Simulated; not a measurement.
## CdSnAs2: single-point calculation (part 1 of 2)

- system: CdSnAs2 (R3m, 4 atoms in the cell)
- method: DFT, PBE with spin-orbit coupling, plane waves, PAW

The structure was built on a prototype by a generator; it need not be a known phase. The geometry comes from this level: r2SCAN. Figures and captions count atoms from 1; the log counts them from 0 in places.

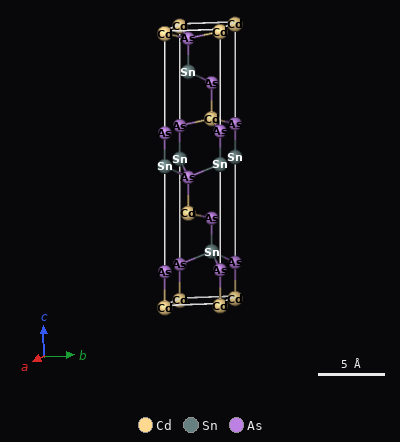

Fig. 1: The structure (ball-and-stick view of the cell 3 times as large as that of the calculation, set on its symmetry axes, seen slightly off an axis). An atom can appear more than once, as a periodic image. Near neighbours in the periodic cell (some may lie outside the picture): Cd has 4 As at 2.58 to 2.77 Å; Sn has 4 As at 2.56 to 2.73 Å; As has 3 Cd at 2.58 Å and 1 Sn at 2.56 Å; As has 1 Cd at 2.77 Å and 3 Sn at 2.73 Å.

### Input
```yaml
crystal:
  lattice:
    - [2.1721968693, 1.2541184472, 7.0124900839]
    - [-2.1721968693, 1.2541184472, 7.0124900839]
    - [0.0, -2.5082368945, 7.0124900839]
  atoms:
    - { symbol: Cd, position: [1.0087300944, 0.0087300944, 0.0087300944] }
    - { symbol: Sn, position: [0.4927408475, 0.4927408475, 0.4927408475] }
    - { symbol: As, position: [0.3712437284, 0.3712437284, 0.3712437284] }
    - { symbol: As, position: [0.8772853297, 0.8772853297, 0.8772853297] }
kpoints:
  mp_grid: { grid: [8, 8, 8] }
  band_path:
    path:
      - [0.0, 0.0, 0.0]
      - [-0.5, -0.5, -0.5]
      - [-0.5, -0.1879893243, -0.8120106757]
      - [-0.1879893243, 0.1879893243, -0.5]
      - [0.0, 0.0, -0.5]
      - [0.0, 0.3439946621, -0.3439946621]
      - [-0.3439946621, 0.0, -0.6560053379]
      - [-0.5, 0.0, -0.5]
    npoints: 1
hamiltonian:
  xc: pbe
scf:
  occupations: { method: fermi_dirac, width: 0.02 }
  n_extra_bands: 10
magnetization:
  noncollinear: true
  spin_orbit: true
output:
  forces: true
  stress: true
  eigenvalues: true
  write_density: true
  write_potential: true
  elf: true
  volumetric_format: npy
```

Run as:
```bash
dft run input.yaml --threads 2 --pin off --max-ram 2211MiB --backend cpu --events-out ev --progress --plain --runs-dir out
```

### The program's output
```
basis.fft_grid_basis auto: the FFT boxes are laid along the combinations [[1, -1, 0], [0, 1, 0], [0, -1, 1]] of the cell's own vectors, 4.344, 7.448 and 4.344 Å long. The dense box has 30×50×30 points. Along the cell's own vectors, as sized, it would have 50×50×50, 2.78 times as many. Of the 6 symmetry operations that the crystal satisfies within crystal.symmetry.tolerance (time reversal apart; of a slab, those that keep its plane) the dense box along the cell's own vectors carries 6, and the one as laid loses 4 of those. basis.fft_grid_basis: typed keeps the cell's own vectors: state it where this run's energies or levels are differenced outside the engine with another run's, or held beside a run that keeps those vectors. Those combinations have planes normal to reciprocal vector 3, as the cell's own vectors have. Each planar average written beside output.write_density, output.write_potential has a row for each plane of the box: 30. The volumetric files lie along those combinations, not along the cell's own vectors: a cube or XSF file states them, and fields.json those of NumPy files.
scf.n_extra_bands = 10 over 64 filled bands (N_el = 64.0): the run solves 74 bands
Engine: dft, x86_64-unknown-linux-gnu
Pseudopotentials: kind: paw_fr
Pseudopotential: Cd, paw_fr, valence charge 20, recommended cutoff 420 eV (normal), Cd.paw#standard-fr
Pseudopotential: Sn, paw_fr, valence charge 14, recommended cutoff 420 eV (normal), Sn.paw#standard-fr
Pseudopotential: As, paw_fr, valence charge 15, recommended cutoff 420 eV (normal), As.paw#standard-fr
Functional definition: PBE
  parameter kappa = 0.804
  parameter beta = 0.06672455060314922
  exchange = pbe_x(kappa = kappa, mu = beta*pi^2/3)
  correlation = pbe_c(beta = beta)
non-collinear run that drives no moment, with spin-orbit: no starting moment large enough to seed its density (crystal.atoms[].spin), no starting occupations that ask for one, no magnetisation constraint and no magnetic field, so the semilocal B_xc is pinned to zero
Crystal: 4 atoms, lattice volume = 114.620 Å³
Basis set: ecut = 420 eV, 2255 PW (Γ), FFT grids on a1−a2, a2, −a2+a3, exchange–correlation on 60×100×60 points (8 copies of the dense FFT grid, shifted against one another)
Bands: 74, of which v1, the nominal top of the filled ones, is band 64 counted from 1 (63 counted from 0)
Symmetry: 6 space group operations + 6 with time reversal
Magnetic group: BNS 160.66 (UNI 1296), of the structure as read, at distance tolerance 4.9e-5 Å
k-points: 65 of 512 (time reversal used)
Projection manifold: j_resolved (fully-relativistic pseudo-atomic orbitals)
Non-local potential: Cd, projectors of the file, l = 0: 3, l = 1: 4, l = 2: 4, l = 3: 2
Non-local potential: Sn, projectors of the file, l = 0: 2, l = 1: 4, l = 2: 4, l = 3: 4
Non-local potential: As, projectors of the file, l = 0: 2, l = 1: 4, l = 2: 6, l = 3: 2
PAW form: soft (Blöchl's): semilocal exchange-correlation on the pseudo side does not see the compensation charge
PAW one-centre angular grid: Cd, 590 points (default); XC on 64 Gauss nodes
PAW one-centre angular grid: Sn, 590 points (default); XC on 64 Gauss nodes
PAW one-centre angular grid: As, 590 points (default); XC on 64 Gauss nodes
Initial density: superposition of atomic densities (chi_scale 0.1, normalization cell, long waves kept (reshape's long-wave potential 0.12 eV rms))
Initial wavefunctions: pseudopotential atomic-orbital guess
Functional: x = pbe(κ = 0.804, μ = 0.2195149727645171), c = pbe(β = 0.06672455060314922)
SCF iter   1: F=—  HF=-23996.945146 eV  |F-HF|=—  |Δ(HF+E_count)|=         —  Δρ=3.31e-2  dr2=2.36e0  dr2_m=0.00e0 (ungated)  ethr=3.10e-3  |M|=0.00e0 ∫|m|=0.00e0 μB  |m|>n=0.0e0 m-floor=0.0e0 τ_xc=0.0e0  β_m=0.30  ⟨swp⟩=7.6  Hψ=22032  notcnv=0
preconditioner: auto → Kerker (q_TF=auto, 2.476 Å⁻¹)  [metal: Δε(μ)=0.037 eV  Ē_g=13.869 eV  σ=0.020 eV  W_gap=0.41  n_scr=28 (ndim 8)  ℏωp=20.8 eV  f_vac=0.067  D(μ)=0.12/eV (n_scr^D=0)]
spin=Noncollinear: Kerker preconditioning applied to the charge; magnetization (m_x, m_y, m_z) channels mix plain (no charge-response kernel on spin).
SCF iter   2: F=—  HF=-23996.727391 eV  |F-HF|=—  |Δ(HF+E_count)|=   2.18e-1  Δρ=2.40e-2  dr2=1.60e0  dr2_m=0.00e0 (ungated)  ethr=3.10e-3  |M|=0.00e0 ∫|m|=0.00e0 μB  |m|>n=0.0e0 m-floor=0.0e0 τ_xc=0.0e0  β_m=0.65  ⟨swp⟩=1.3  Hψ=5625  notcnv=0  defer=121
preconditioner: auto → Resta (q_TF=auto, 2.476 Å⁻¹)  ε∞=3.3  [insulator: Δε(μ)=0.046 eV  Ē_g=13.805 eV  σ=0.020 eV  W_gap=0.51  n_scr=28 (ndim 8)  ℏωp=20.8 eV  f_vac=0.071  D(μ)=0.15/eV (n_scr^D=0)  ε∞_Penn≈3.3]
spin=Noncollinear: Resta preconditioning applied to the charge; magnetization (m_x, m_y, m_z) channels mix plain (no charge-response kernel on spin).
SCF iter   3: F=—  HF=-23996.338174 eV  |F-HF|=—  |Δ(HF+E_count)|=   3.89e-1  Δρ=4.67e-3  dr2=4.35e-2  dr2_m=0.00e0 (ungated)  ethr=2.50e-3  |M|=0.00e0 ∫|m|=0.00e0 μB  |m|>n=0.0e0 m-floor=0.0e0 τ_xc=0.0e0  β_m=0.69  ⟨swp⟩=3.3  Hψ=6600  notcnv=0  defer=211
SCF iter   4: F=—  HF=-23996.336661 eV  |F-HF|=—  |Δ(HF+E_count)|=   1.51e-3  Δρ=2.29e-3  dr2=9.03e-3  dr2_m=0.00e0 (ungated)  ethr=6.80e-5  |M|=0.00e0 ∫|m|=0.00e0 μB  |m|>n=0.0e0 m-floor=0.0e0 τ_xc=0.0e0  β_m=0.82  ⟨swp⟩=2.8  Hψ=7539  notcnv=0  defer=242
SCF iter   5: F=—  HF=-23996.338431 eV  |F-HF|=—  |Δ(HF+E_count)|=   1.77e-3  Δρ=8.11e-4  dr2=1.21e-3  dr2_m=0.00e0 (ungated)  ethr=1.41e-5  |M|=0.00e0 ∫|m|=0.00e0 μB  |m|>n=0.0e0 m-floor=0.0e0 τ_xc=0.0e0  β_m=0.81  ⟨swp⟩=3.0  Hψ=8440  notcnv=0  defer=242
SCF iter   6: F=—  HF=-23996.338774 eV  |F-HF|=—  |Δ(HF+E_count)|=   3.43e-4  Δρ=2.60e-4  dr2=1.16e-4  dr2_m=0.00e0 (ungated)  ethr=1.90e-6  |M|=0.00e0 ∫|m|=0.00e0 μB  |m|>n=0.0e0 m-floor=0.0e0 τ_xc=0.0e0  β_m=0.81  ⟨swp⟩=2.0  Hψ=8616  notcnv=0  defer=242
SCF iter   7: F=—  HF=-23996.338899 eV  |F-HF|=—  |Δ(HF+E_count)|=   1.26e-4  Δρ=1.12e-4  dr2=1.68e-5  dr2_m=0.00e0 (ungated)  ethr=1.82e-7  |M|=0.00e0 ∫|m|=0.00e0 μB  |m|>n=0.0e0 m-floor=0.0e0 τ_xc=0.0e0  β_m=0.79  ⟨swp⟩=2.0  Hψ=8221  notcnv=0  defer=242
SCF iter   8: F=—  HF=-23996.338856 eV  |F-HF|=—  |Δ(HF+E_count)|=   4.32e-5  Δρ=3.24e-5  dr2=2.27e-6  dr2_m=0.00e0 (ungated)  ethr=2.63e-8  |M|=0.00e0 ∫|m|=0.00e0 μB  |m|>n=0.0e0 m-floor=0.0e0 τ_xc=0.0e0  β_m=0.80  ⟨swp⟩=2.0  Hψ=8267  notcnv=0  defer=242
SCF iter   9: F=—  HF=-23996.338858 eV  |F-HF|=—  |Δ(HF+E_count)|=   2.06e-6  Δρ=9.53e-6  dr2=1.76e-7  dr2_m=0.00e0 (ungated)  ethr=3.55e-9  |M|=0.00e0 ∫|m|=0.00e0 μB  |m|>n=0.0e0 m-floor=0.0e0 τ_xc=0.0e0  β_m=0.86  ⟨swp⟩=2.0  Hψ=8165  notcnv=0  defer=242
SCF iter  10: F=-23996.338858 eV  HF=-23996.338858 eV  |F-HF|=1.69e-8  |Δ(HF+E_count)|=   3.59e-7  Δρ=3.73e-6  dr2=2.95e-8  dr2_m=0.00e0 (ungated)  ethr=1.56e-10  |M|=0.00e0 ∫|m|=0.00e0 μB  |m|>n=0.0e0 m-floor=0.0e0 τ_xc=0.0e0  ⟨swp⟩=16.1  Hψ=35011  notcnv=0
SCF 1 converged in 10 iterations: F = -23996.338858 eV  dr2 = 2.95e-8
  greatest PAW one-centre occupation: 1.000 electrons in one spin orbital (limit 2), on the Cd atom at site 0 (counted from 0), in its partial waves of l = 0
```

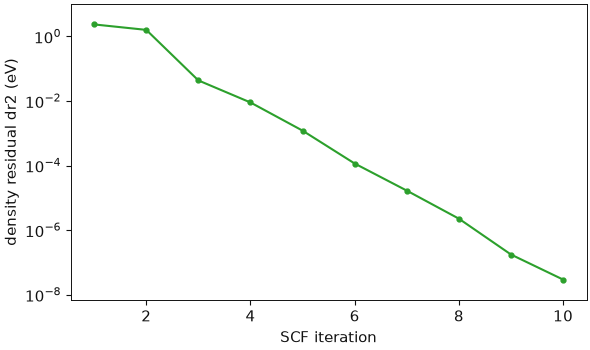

Fig. 2: Convergence of the self-consistent field: density residual dr2 against the SCF iteration. The residual falls at every step.

```
NSCF: frozen V_eff on 8 k-points
SCF converged after 10 iterations
Magnetization: |M| = 0.0000 μB,  M = (+0.0000, +0.0000, +0.0000) μB
Absolute magnetization: 0.0000 μB (∫|m|)
  site 0: m = (+0.0000, +0.0000, +0.0000) μB, |m| = 0.0000 μB  (R = 1.07 Å)
  site 1: m = (+0.0000, +0.0000, +0.0000) μB, |m| = 0.0000 μB  (R = 1.05 Å)
  site 2: m = (+0.0000, +0.0000, +0.0000) μB, |m| = 0.0000 μB  (R = 1.05 Å)
  site 3: m = (+0.0000, +0.0000, +0.0000) μB, |m| = 0.0000 μB  (R = 1.13 Å)
Free energy (F): -23996.338858 eV
Harris-Foulkes:  -23996.338858 eV  (|F-HF|=1.69e-8)
Internal energy: -23996.337616 eV  (E = F + TS)
E sigma→0 (E₀):  -23996.338237 eV
Entropy (-TS):   -0.001243 eV (-0.311 meV/atom)
Fermi energy:    8.244248 eV
--- Per-component energies (eV) ---
  E_band       = -1150.395752
  E_kinetic    = 897.417633
  E_local      = -9056.260340  (includes V_loc(G=0)·N_el)
  E_nonlocal   = -1341.713082
  E_hartree    = 4628.741755
  E_xc         = -717.247907
  E_vxc        = -475.372850  (∫ρ·V_xc dr)
  E_paw        = -11895.167037  (= ΣΔE_a)
  E_vpaw       = -431.955656  (= ΣTr[D̂ρ^β])
  E_aug_tail   = 0.000029  (compensation charges beyond the density's cutoff)
  E_ewald      = -6512.108667
  E_smearing   = -0.001243  (= −TS)
  E_closure    = 0.000000  (closes the sum)
  Σ components = -23996.338858   (vs F -23996.338858, Δ=0.00e0)
--- Forces (eV/Å), atoms counted from 1 ---
  atom   1  Cd    -0.00000000     0.00000000    -0.04896852
  atom   2  Sn     0.00000000    -0.00000000     0.10243990
  atom   3  As    -0.00000000     0.00000000    -0.20967451
  atom   4  As     0.00000000    -0.00000000     0.15627447
  max |Σ_I F_I| component: 7.13e-5 eV/Å
--- Stress (GPa, compression-positive) ---
        1.704518       0.000000       0.000000
        0.000000       1.704518      -0.000000
        0.000000      -0.000000       1.987394
  P = ⅓ Tr σ = 1.7988 GPa (17.988 kbar)
--- Band table (eV; the first three rows and the last of 65) ---
  k-point 0: bands = ["-94.0462", "-94.0462", "-59.1547", "-59.1547", "-53.3429", "-53.3429", "-53.3221", "-53.3221", "-27.9932", "-27.9932", "-27.9402", "-27.9402", "-27.2768", "-27.2768", "-27.2300", "-27.2300", "-27.2225", "-27.2225", "-27.2090", "-27.2090", "-27.1484", "-27.1484", "-26.5024", "-26.5024", "-26.4639", "-26.4639", "-26.4048", "-26.4048", "-14.2857", "-14.2857", "-14.2668", "-14.2668", "-13.2616", "-13.2616", "-13.2370", "-13.2370", "-13.2231", "-13.2231", "-4.0445", "-4.0445", "-2.7273", "-2.7273", "-0.6146", "-0.6146", "-0.3591", "-0.3591", "0.0083", "0.0083", "0.2441", "0.2441", "0.3629", "0.3629", "1.8045", "1.8045", "6.3391", "6.3391", "6.6203", "6.6203", "6.8379", "6.8379", "7.8478", "7.8478", "8.3707", "8.3707", "8.5421", "8.5421", "9.4371", "9.4371", "10.5371", "10.5371", "10.8867", "10.8867", "11.8142", "11.8142"]
  k-point 1: bands = ["-94.0462", "-94.0462", "-59.1547", "-59.1547", "-53.3429", "-53.3429", "-53.3221", "-53.3221", "-27.9932", "-27.9932", "-27.9402", "-27.9402", "-27.2768", "-27.2768", "-27.2300", "-27.2300", "-27.2225", "-27.2224", "-27.2090", "-27.2090", "-27.1484", "-27.1484", "-26.5024", "-26.5023", "-26.4639", "-26.4639", "-26.4048", "-26.4048", "-14.2855", "-14.2854", "-14.2676", "-14.2657", "-13.2622", "-13.2601", "-13.2365", "-13.2362", "-13.2236", "-13.2235", "-3.9288", "-3.9284", "-2.6924", "-2.6862", "-0.5947", "-0.5893", "-0.4230", "-0.2863", "-0.0028", "0.0607", "0.2328", "0.2359", "0.3512", "0.4060", "1.8084", "1.8231", "5.2916", "5.3298", "6.2809", "6.2933", "6.9482", "6.9790", "7.5067", "7.5925", "8.1535", "8.1557", "8.4161", "8.4511", "10.2935", "10.3258", "10.6285", "10.6797", "11.1498", "11.1594", "12.0429", "12.0801"]
```

Run time: the run behind this (4 atoms in its input) took 2 min of wall time on 2 threads of AMD EPYC 7R43 (Zen 3), with a peak memory of 1.3 GiB. The host was shared, and the program was a development build.
